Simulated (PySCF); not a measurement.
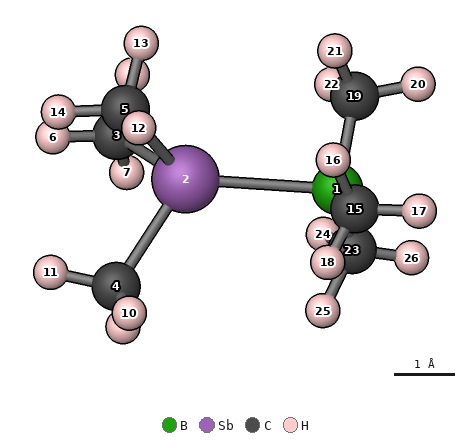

The structure as given in the input (ball-and-stick view, seen at a tilt; atoms are numbered from 1 in the order of the input). Sticks mark near contacts. Bond lengths as drawn: B–C 1.52 to 1.67 Å, B–Sb 2.57 Å, C–H 0.98 to 1.19 Å and C–Sb 2.17 to 2.21 Å.

## Geometry relaxation, with input and output: C6H18BSb

The run: geometry relaxation of C6H18BSb (B(SbMe3)Me3). Method and program: PBE0-D3(BJ)/def2-SVP geometry optimisation, gas phase (PySCF 2.14.0).

It belongs to a series of runs on one base structure; here: donor: NH3 to SbMe3.

Input:
```
{"job": {"xc": "PBE0", "basis": "def2-SVP", "d3": "d3bj", "grid": 1, "maxiter": 40, "shake": 0.03, "kind": "geom"}, "charge": 0, "multiplicity": 1}
B      0.073760    -0.073840    -1.728760
Sb    -0.027300    -0.012860     0.840880
C     -1.920800     0.226460     1.948680
C      0.801980    -1.710830     1.969750
C      1.103940     1.455640     1.959990
H     -1.691890     0.223200     3.038990
H     -2.529010    -0.568710     1.728050
H     -2.286890     1.197310     1.715380
H      0.113510    -2.585180     1.792800
H      1.733580    -1.931660     1.769100
H      0.601690    -1.555300     3.077560
H      2.187690     1.417160     1.770000
H      0.686070     2.509430     1.722160
H      0.946950     1.331730     3.082060
C      1.574180    -0.024500    -1.970540
H      2.070600     0.941240    -1.547780
H      1.787170     0.028460    -3.051620
H      2.053080    -0.851580    -1.531520
C     -0.782120     1.338760    -1.988130
H     -0.919410     1.549260    -3.057370
H     -0.319530     2.233130    -1.599690
H     -1.773900     1.278220    -1.637720
C     -0.745490    -1.326920    -2.061900
H     -1.794410    -1.345140    -1.609200
H     -0.195840    -2.266810    -1.585830
H     -0.889020    -1.470730    -3.075370
```

The first line tells a small driver script what to run in PySCF; the rest is the geometry in Å.

Launched with:
```bash
OMP_NUM_THREADS=1 python <driver script> task.json out
```

What the program printed:
```
step   0  E = -504.02325500  max force = 0.144506
step   1  E = -504.07217336  max force = 0.013011
step   2  E = -504.07463698  max force = 0.003832
step   3  E = -504.07521540  max force = 0.003505
step   4  E = -504.07531736  max force = 0.002616
step   5  E = -504.07541255  max force = 0.001817
step   6  E = -504.07547183  max force = 0.001133
step   7  E = -504.07551139  max force = 0.000626
step   8  E = -504.07552118  max force = 0.000286
optimisation converged
```

Trajectory as extended XYZ (Å, eV, eV/Å), 9 frames, from step=0 to step=8:
```
26
Properties=species:S:1:pos:R:3:forces:R:3 step=0 energy=-13715.17136
B     0.0738   -0.0738   -1.7288   -2.2166   2.9239  -0.1813
Sb   -0.0273   -0.0129    0.8409    0.3011  -0.3438   0.8770
C    -1.9208    0.2265    1.9487    3.3652   1.1229   1.5002
C     0.8020   -1.7108    1.9697   -7.4308   0.7662   2.2919
C     1.1039    1.4556    1.9600   -1.0017   1.6539   0.9830
H    -1.6919    0.2232    3.0390    0.0038  -0.1040  -0.4524
H    -2.5290   -0.5687    1.7281   -2.0905  -2.0856  -0.8271
H    -2.2869    1.1973    1.7154   -0.8042   0.9643  -0.5334
H     0.1135   -2.5852    1.7928    0.7390   0.4431  -0.3577
H     1.7336   -1.9317    1.7691    5.5522  -1.2226  -1.2314
H     0.6017   -1.5553    3.0776    0.6456   0.2684  -1.0088
H     2.1877    1.4172    1.7700   -0.1309   0.0213  -0.2151
H     0.6861    2.5094    1.7222    0.7991  -1.4481   0.1576
H     0.9469    1.3317    3.0821    0.0981  -0.1234  -1.1749
C     1.5742   -0.0245   -1.9705    1.6856   2.9895   0.0587
H     2.0706    0.9412   -1.5478   -0.6916  -1.4098  -0.5455
H     1.7872    0.0285   -3.0516   -0.0269  -0.2663  -0.0687
H     2.0531   -0.8516   -1.5315    1.2296  -1.5469   0.4593
C    -0.7821    1.3388   -1.9881    1.6412  -1.0613  -0.5925
H    -0.9194    1.5493   -3.0574    0.2573  -0.2238  -0.4169
H    -0.3195    2.2331   -1.5997    0.3805   0.6659   0.4483
H    -1.7739    1.2782   -1.6377   -1.7378  -0.0829   0.8697
C    -0.7455   -1.3269   -2.0619   -0.4257  -2.9316   4.4166
H    -1.7944   -1.3451   -1.6092    1.0330   0.1297  -0.4278
H    -0.1958   -2.2668   -1.5858   -1.0903   1.3534  -1.2267
H    -0.8890   -1.4707   -3.0754   -0.0844  -0.4523  -2.8023
26
Properties=species:S:1:pos:R:3:forces:R:3 step=1 energy=-13716.50249
B     0.0448   -0.0413   -1.6922   -0.5523   0.5936  -0.0282
Sb   -0.0378    0.0000    0.8797    0.3744  -0.0868  -0.3414
C    -1.8765    0.2169    1.9595    0.2914   0.0551   0.2042
C     0.7337   -1.6805    1.9616   -0.6691  -0.2531   0.3185
C     1.0670    1.4896    1.9614   -0.0720   0.2497   0.1972
H    -1.6428    0.1992    3.0342   -0.0852  -0.0450   0.0074
H    -2.5478   -0.6129    1.7065   -0.1736   0.1345  -0.0359
H    -2.2960    1.1993    1.7058   -0.2451  -0.1152  -0.0630
H     0.0921   -2.5493    1.7415    0.2190  -0.0522  -0.1890
H     1.7765   -1.8965    1.7113    0.0964  -0.0191  -0.0084
H     0.6000   -1.4907    3.0368    0.2917   0.0855   0.0365
H     2.1400    1.4450    1.7323   -0.0057  -0.0345  -0.0884
H     0.6872    2.4901    1.7154    0.0407   0.0591  -0.1317
H     0.9250    1.3462    3.0423    0.0225  -0.1166   0.0191
C     1.6185   -0.0107   -1.9465    0.1917   0.1151   0.1387
H     2.1066    0.8979   -1.5560   -0.0180   0.0225   0.0685
H     1.7958    0.0259   -3.0362   -0.0389  -0.1496  -0.0738
H     2.1668   -0.8795   -1.5455   -0.0062  -0.0513  -0.1225
C    -0.7704    1.3409   -1.9369    0.1428  -0.1501  -0.1055
H    -0.8630    1.5088   -3.0286    0.0491  -0.0566   0.0218
H    -0.2759    2.2428   -1.5350   -0.0386  -0.0268   0.0169
H    -1.8058    1.3014   -1.5559    0.0370   0.0580   0.0148
C    -0.7817   -1.3701   -2.0244    0.0422  -0.4200   0.4768
H    -1.8007   -1.3828   -1.6014   -0.0504   0.1430  -0.0670
H    -0.2953   -2.2877   -1.6468    0.0647  -0.0156  -0.1553
H    -0.9019   -1.4958   -3.1130    0.0913   0.0764  -0.1103
26
Properties=species:S:1:pos:R:3:forces:R:3 step=2 energy=-13716.56953
B     0.0300   -0.0204   -1.6746   -0.1736   0.1201   0.0830
Sb   -0.0331    0.0007    0.8795    0.0574  -0.1751   0.1035
C    -1.8945    0.2114    1.9728    0.1970  -0.0052  -0.0486
C     0.7349   -1.7120    1.9646   -0.1861   0.0638   0.0165
C     1.0700    1.5144    1.9489   -0.0460   0.0238   0.0651
H    -1.6820    0.1863    3.0509   -0.0179  -0.0228   0.0173
H    -2.5814   -0.6071    1.7113    0.0134   0.0730  -0.0171
H    -2.3497    1.1793    1.7184   -0.0500  -0.0559  -0.0337
H     0.1211   -2.5917    1.7229    0.0527  -0.0175  -0.0860
H     1.7829   -1.9123    1.6946   -0.0774   0.0433   0.0052
H     0.6473   -1.5250    3.0441    0.1045   0.0305   0.0229
H     2.1370    1.4614    1.6934    0.0044  -0.0280  -0.0338
H     0.6927    2.5120    1.6868   -0.0157   0.0172  -0.0609
H     0.9453    1.3630    3.0304    0.0225  -0.0228   0.0169
C     1.6112   -0.0060   -1.9307    0.0638  -0.0434   0.0335
H     2.1111    0.8974   -1.5464    0.0275   0.0366   0.0189
H     1.7725    0.0031   -3.0255   -0.0170  -0.0361  -0.0084
H     2.1517   -0.8872   -1.5412   -0.0490   0.0235  -0.0556
C    -0.7625    1.3524   -1.9451   -0.0335   0.0142  -0.0542
H    -0.8324    1.4915   -3.0418    0.0121  -0.0111   0.0145
H    -0.2616    2.2554   -1.5536   -0.0223  -0.0319  -0.0111
H    -1.8031    1.3409   -1.5730    0.0634   0.0330  -0.0332
C    -0.7796   -1.3690   -1.9941    0.0147  -0.0554   0.0798
H    -1.8071   -1.3709   -1.5944   -0.0477   0.0323  -0.0477
H    -0.2886   -2.2872   -1.6356    0.0728  -0.0524  -0.0183
H    -0.8736   -1.4742   -3.0926    0.0300   0.0462   0.0317
26
Properties=species:S:1:pos:R:3:forces:R:3 step=3 energy=-13716.58527
B     0.0145   -0.0058   -1.6523    0.0017  -0.0344   0.1802
Sb   -0.0323   -0.0037    0.8880    0.0322   0.0164  -0.0571
C    -1.8798    0.1962    1.9726   -0.0908   0.0127  -0.0134
C     0.7264   -1.7098    1.9591    0.1157  -0.0026  -0.0150
C     1.0661    1.5179    1.9476    0.0091  -0.0222  -0.0140
H    -1.6820    0.1639    3.0534   -0.0175  -0.0003   0.0027
H    -2.5669   -0.6178    1.6987    0.0343   0.0006   0.0094
H    -2.3552    1.1533    1.7142    0.0125  -0.0007   0.0112
H     0.1306   -2.5956    1.6985   -0.0033  -0.0117   0.0156
H     1.7737   -1.8908    1.6708   -0.0719   0.0077   0.0177
H     0.6709   -1.5279    3.0419   -0.0066  -0.0290  -0.0040
H     2.1281    1.4588    1.6707    0.0029   0.0060   0.0098
H     0.6842    2.5111    1.6711   -0.0064  -0.0172   0.0087
H     0.9578    1.3664    3.0311    0.0136   0.0288  -0.0017
C     1.5993   -0.0071   -1.9097   -0.0015  -0.0326  -0.0400
H     2.1161    0.8917   -1.5330    0.0107  -0.0126  -0.0215
H     1.7489   -0.0175   -3.0070    0.0073   0.0269   0.0092
H     2.1256   -0.8981   -1.5263   -0.0205   0.0173   0.0082
C    -0.7629    1.3650   -1.9532   -0.0410   0.0217  -0.0387
H    -0.8113    1.4795   -3.0533   -0.0011   0.0066  -0.0034
H    -0.2576    2.2688   -1.5731    0.0070  -0.0066  -0.0040
H    -1.8075    1.3794   -1.5976    0.0161  -0.0008  -0.0175
C    -0.7805   -1.3656   -1.9663    0.0081   0.0422  -0.0672
H    -1.8184   -1.3676   -1.5928   -0.0021  -0.0304  -0.0227
H    -0.2804   -2.2835   -1.6141   -0.0025   0.0190   0.0114
H    -0.8489   -1.4550   -3.0688   -0.0062  -0.0048   0.0362
26
Properties=species:S:1:pos:R:3:forces:R:3 step=4 energy=-13716.58804
B     0.0105   -0.0023   -1.6422   -0.0160   0.0027   0.1345
Sb   -0.0315   -0.0039    0.8902   -0.0029   0.0092   0.0085
C    -1.8853    0.1935    1.9723   -0.0360   0.0055  -0.0224
C     0.7339   -1.7127    1.9577    0.0616   0.0068  -0.0352
C     1.0684    1.5192    1.9471    0.0118  -0.0279  -0.0226
H    -1.6949    0.1605    3.0544   -0.0031   0.0005  -0.0005
H    -2.5672   -0.6227    1.6943    0.0184  -0.0113   0.0013
H    -2.3630    1.1489    1.7126    0.0150   0.0049   0.0025
H     0.1417   -2.6006    1.6955   -0.0077  -0.0023   0.0128
H     1.7794   -1.8893    1.6652   -0.0249   0.0056   0.0027
H     0.6827   -1.5382    3.0416   -0.0157  -0.0098   0.0008
H     2.1296    1.4623    1.6665   -0.0001   0.0042   0.0045
H     0.6827    2.5098    1.6683   -0.0074   0.0033   0.0046
H     0.9660    1.3737    3.0317    0.0025   0.0135   0.0026
C     1.5950   -0.0088   -1.9042   -0.0094  -0.0228  -0.0427
H     2.1193    0.8869   -1.5315    0.0079  -0.0009  -0.0040
H     1.7419   -0.0197   -3.0016    0.0030   0.0152   0.0036
H     2.1163   -0.9021   -1.5210   -0.0003   0.0017   0.0098
C    -0.7639    1.3696   -1.9554   -0.0023  -0.0013  -0.0267
H    -0.8055    1.4776   -3.0565    0.0032  -0.0006   0.0006
H    -0.2568    2.2736   -1.5788    0.0044   0.0037   0.0018
H    -1.8100    1.3903   -1.6068   -0.0020  -0.0040  -0.0015
C    -0.7827   -1.3616   -1.9613    0.0046   0.0273  -0.0544
H    -1.8241   -1.3705   -1.5979   -0.0008  -0.0156  -0.0037
H    -0.2809   -2.2772   -1.6065   -0.0044  -0.0009   0.0125
H    -0.8427   -1.4503   -3.0635    0.0005  -0.0068   0.0105
26
Properties=species:S:1:pos:R:3:forces:R:3 step=5 energy=-13716.59063
B     0.0040    0.0024   -1.6185   -0.0148   0.0139   0.0934
Sb   -0.0308   -0.0031    0.8910   -0.0150   0.0099   0.0321
C    -1.8916    0.1870    1.9637    0.0094  -0.0041  -0.0119
C     0.7465   -1.7138    1.9469   -0.0120  -0.0026  -0.0257
C     1.0699    1.5226    1.9412    0.0035   0.0015  -0.0198
H    -1.7121    0.1537    3.0476    0.0072   0.0022  -0.0013
H    -2.5627   -0.6348    1.6786   -0.0071  -0.0119  -0.0045
H    -2.3714    1.1400    1.7002    0.0059   0.0040  -0.0048
H     0.1592   -2.6045    1.6825   -0.0070   0.0072   0.0035
H     1.7898   -1.8817    1.6480    0.0327  -0.0008  -0.0103
H     0.6991   -1.5501    3.0326   -0.0131   0.0084   0.0013
H     2.1297    1.4702    1.6549   -0.0027   0.0005  -0.0029
H     0.6774    2.5099    1.6601    0.0020   0.0046   0.0035
H     0.9761    1.3855    3.0276   -0.0076  -0.0059   0.0009
C     1.5877   -0.0133   -1.8909    0.0023  -0.0004  -0.0402
H     2.1238    0.8773   -1.5227   -0.0009   0.0037   0.0124
H     1.7285   -0.0224   -2.9889    0.0006  -0.0033  -0.0012
H     2.1031   -0.9106   -1.5100    0.0168  -0.0100   0.0037
C    -0.7635    1.3751   -1.9484    0.0226   0.0029  -0.0182
H    -0.7946    1.4732   -3.0506    0.0011  -0.0009   0.0017
H    -0.2539    2.2796   -1.5760   -0.0047   0.0083   0.0042
H    -1.8121    1.4040   -1.6093   -0.0154  -0.0014   0.0099
C    -0.7879   -1.3552   -1.9488   -0.0017  -0.0147  -0.0301
H    -1.8342   -1.3727   -1.6004   -0.0003   0.0065   0.0141
H    -0.2872   -2.2698   -1.5895   -0.0084  -0.0099   0.0061
H    -0.8339   -1.4428   -3.0510    0.0065  -0.0078  -0.0160
26
Properties=species:S:1:pos:R:3:forces:R:3 step=6 energy=-13716.59225
B    -0.0001    0.0048   -1.5935   -0.0036   0.0114   0.0582
Sb   -0.0301   -0.0016    0.8892   -0.0205   0.0114   0.0230
C    -1.8964    0.1792    1.9523    0.0292  -0.0126  -0.0024
C     0.7585   -1.7129    1.9325   -0.0395  -0.0091  -0.0083
C     1.0687    1.5281    1.9323   -0.0020   0.0174  -0.0077
H    -1.7251    0.1470    3.0375    0.0092   0.0033  -0.0017
H    -2.5586   -0.6480    1.6619   -0.0162  -0.0048  -0.0048
H    -2.3787    1.1295    1.6843   -0.0018   0.0018  -0.0065
H     0.1751   -2.6054    1.6652   -0.0038   0.0092  -0.0037
H     1.8013   -1.8724    1.6289    0.0460  -0.0035  -0.0109
H     0.7123   -1.5570    3.0193   -0.0049   0.0122   0.0007
H     2.1273    1.4800    1.6411   -0.0028  -0.0029  -0.0051
H     0.6704    2.5130    1.6505    0.0040   0.0063   0.0002
H     0.9808    1.3955    3.0198   -0.0082  -0.0139  -0.0006
C     1.5832   -0.0193   -1.8779    0.0091   0.0141  -0.0309
H     2.1283    0.8670   -1.5117   -0.0046   0.0037   0.0151
H     1.7174   -0.0260   -2.9766   -0.0009  -0.0105  -0.0012
H     2.0964   -0.9198   -1.5013    0.0156  -0.0099  -0.0009
C    -0.7614    1.3798   -1.9358    0.0288  -0.0051  -0.0154
H    -0.7855    1.4709   -3.0387   -0.0022   0.0014   0.0024
H    -0.2506    2.2850   -1.5662   -0.0067   0.0061   0.0053
H    -1.8118    1.4149   -1.6027   -0.0142  -0.0001   0.0115
C    -0.7934   -1.3511   -1.9348   -0.0105  -0.0280  -0.0173
H    -1.8431   -1.3700   -1.5965    0.0009   0.0151   0.0159
H    -0.2980   -2.2674   -1.5718   -0.0066  -0.0080   0.0024
H    -0.8284   -1.4379   -3.0373    0.0060  -0.0051  -0.0176
26
Properties=species:S:1:pos:R:3:forces:R:3 step=7 energy=-13716.59332
B    -0.0017    0.0048   -1.5689    0.0146  -0.0046   0.0127
Sb   -0.0295    0.0006    0.8856   -0.0081   0.0056   0.0065
C    -1.8994    0.1695    1.9397    0.0227  -0.0146   0.0055
C     0.7706   -1.7105    1.9167   -0.0322  -0.0045   0.0047
C     1.0639    1.5366    1.9222   -0.0075   0.0208   0.0033
H    -1.7332    0.1400    3.0258    0.0054   0.0031  -0.0010
H    -2.5543   -0.6627    1.6463   -0.0129   0.0032  -0.0013
H    -2.3853    1.1167    1.6672   -0.0063  -0.0004  -0.0034
H     0.1909   -2.6041    1.6455    0.0002   0.0055  -0.0074
H     1.8144   -1.8619    1.6105    0.0264  -0.0026  -0.0042
H     0.7236   -1.5604    3.0045    0.0034   0.0071   0.0003
H     2.1217    1.4927    1.6272   -0.0014  -0.0039  -0.0035
H     0.6603    2.5194    1.6409    0.0033   0.0016  -0.0016
H     0.9799    1.4046    3.0101   -0.0035  -0.0117  -0.0013
C     1.5814   -0.0261   -1.8667    0.0080   0.0145  -0.0124
H     2.1332    0.8566   -1.5011   -0.0046   0.0015   0.0088
H     1.7083   -0.0305   -2.9662   -0.0021  -0.0083   0.0001
H     2.0949   -0.9294   -1.4957    0.0063  -0.0040  -0.0026
C    -0.7568    1.3825   -1.9206    0.0142  -0.0045  -0.0128
H    -0.7775    1.4697   -3.0238   -0.0039   0.0030   0.0026
H    -0.2452    2.2881   -1.5525   -0.0044   0.0024   0.0038
H    -1.8083    1.4225   -1.5902   -0.0061   0.0015   0.0066
C    -0.8000   -1.3481   -1.9205   -0.0129  -0.0195  -0.0063
H    -1.8520   -1.3615   -1.5883    0.0010   0.0124   0.0084
H    -0.3139   -2.2684   -1.5542   -0.0021  -0.0034   0.0005
H    -0.8273   -1.4346   -3.0234    0.0024  -0.0003  -0.0059
26
Properties=species:S:1:pos:R:3:forces:R:3 step=8 energy=-13716.59359
B     0.0001    0.0029   -1.5654    0.0147  -0.0076  -0.0033
Sb   -0.0293    0.0016    0.8842   -0.0039   0.0044  -0.0086
C    -1.8990    0.1652    1.9379    0.0087  -0.0090   0.0034
C     0.7742   -1.7081    1.9135   -0.0087  -0.0011   0.0065
C     1.0595    1.5409    1.9203   -0.0062   0.0106   0.0060
H    -1.7313    0.1377    3.0238    0.0018   0.0016  -0.0001
H    -2.5533   -0.6683    1.6460   -0.0037   0.0036   0.0008
H    -2.3875    1.1109    1.6646   -0.0039  -0.0009  -0.0004
H     0.1956   -2.6017    1.6403    0.0021   0.0010  -0.0044
H     1.8192   -1.8573    1.6082    0.0040  -0.0008   0.0009
H     0.7257   -1.5582    3.0012    0.0041   0.0004  -0.0002
H     2.1173    1.4986    1.6254   -0.0002  -0.0017  -0.0009
H     0.6542    2.5233    1.6398    0.0008  -0.0006  -0.0013
H     0.9747    1.4062    3.0078    0.0005  -0.0039  -0.0009
C     1.5832   -0.0290   -1.8668    0.0018   0.0048   0.0000
H     2.1350    0.8536   -1.5005   -0.0021  -0.0001   0.0016
H     1.7080   -0.0333   -2.9665   -0.0019  -0.0022   0.0005
H     2.0981   -0.9325   -1.4975   -0.0002   0.0005  -0.0014
C    -0.7535    1.3819   -1.9176    0.0022  -0.0031  -0.0059
H    -0.7762    1.4703   -3.0205   -0.0020   0.0014   0.0013
H    -0.2415    2.2873   -1.5491   -0.0012  -0.0002   0.0014
H    -1.8047    1.4227   -1.5852    0.0000   0.0011   0.0017
C    -0.8027   -1.3483   -1.9180   -0.0077  -0.0043   0.0004
H    -1.8544   -1.3547   -1.5840    0.0007   0.0043   0.0009
H    -0.3217   -2.2710   -1.5510   -0.0002   0.0005   0.0000
H    -0.8310   -1.4351   -3.0210    0.0004   0.0013   0.0019
```

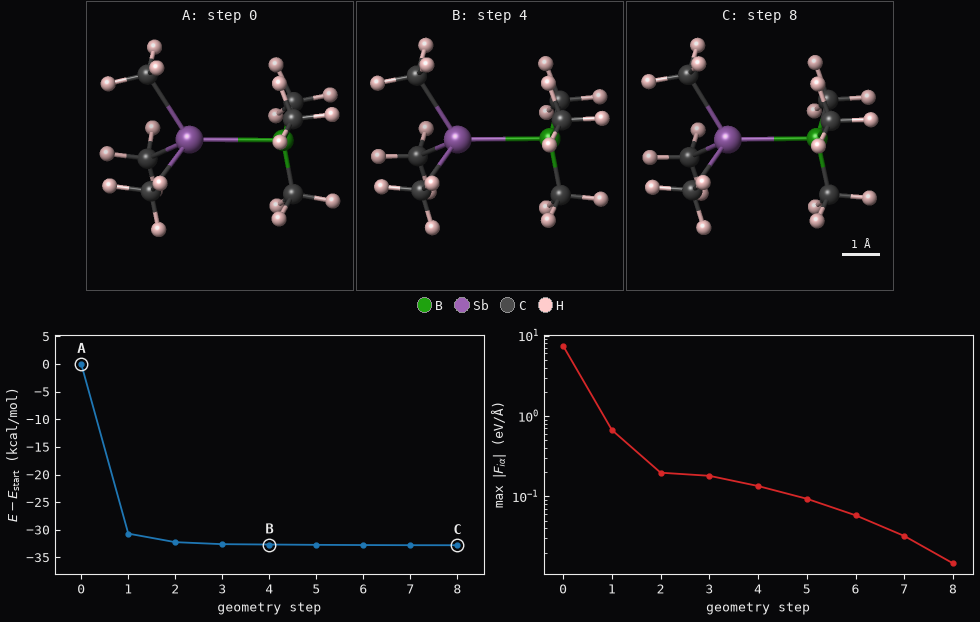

Frames of the relaxation (ball-and-stick view, seen at a tilt) above the curves, on which the letters mark them (steps are counted from 0).

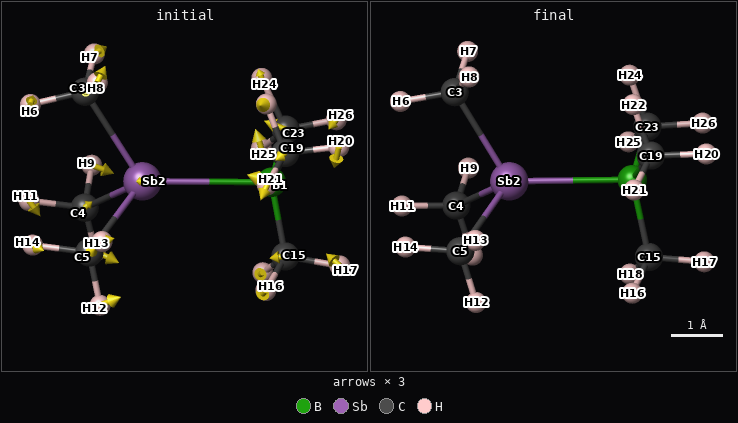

Before (left) and after (right) the relaxation, at one scale (ball-and-stick view, seen at a tilt). The yellow arrows give the displacements, magnified 3 times. The largest move after the best rigid fit is that of B1, 0.19 Å. By element the largest moves are B 0.19 Å, H 0.18 Å, C 0.16 Å, Sb 0.05 Å. Among the contacts that change: B1–Sb2 2.572 → 2.450 Å, C4–H10 0.978 → 1.099 Å, B1–C15 1.521 → 1.612 Å, C23–H25 1.188 → 1.103 Å. Among the angles that change: H9–C4–H11 98.7° → 109.5°, H7–C3–H8 117.2° → 108.8°, B1–C23–H26 113.6° → 107.3°. After 8 geometry steps the energy has fallen by 32.8 kcal/mol. The largest force component goes from 7.4 to 0.015 eV/Å. (Atoms are counted from 1 in the order of the input.)

Results in brief:

| quantity | value |
| --- | --- |
| outcome | converged |
| total energy | −504.075521 hartree |
| dipole moment | 3.60 D |
| point group | C1 |
| hardware | 1 CPU thread, shared host |
| wall time | 7.2 min |
| peak memory | 1.1 GiB |

Hardware: one thread of Arm Neoverse N1. The machine was shared with other jobs.
